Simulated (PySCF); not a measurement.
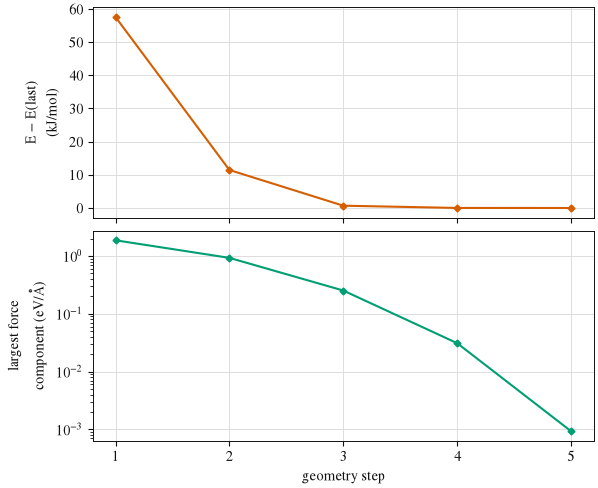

History of a geometry optimisation. ZrCl4 molecule; RKS-based B3LYP, Zr def2-SVP with ECP28, Cl def2-SVP; non-relativistic Hamiltonian with scalar-relativistic core potentials; density fitting in PySCF 2.14.0. The start has point group D4h, which is kept. A held symmetry can leave a saddle point.

The optimisation met its thresholds at geometry 5, counting the start as the first. The energy fell by about 58 kJ/mol from the first step to the last. The largest force component goes from about 1.9 eV/Å at the start to 9 × 10⁻⁴ eV/Å at the end.

The PySCF run behind this (5 atoms in its input) took 10 s on 4 threads (processor not recorded).
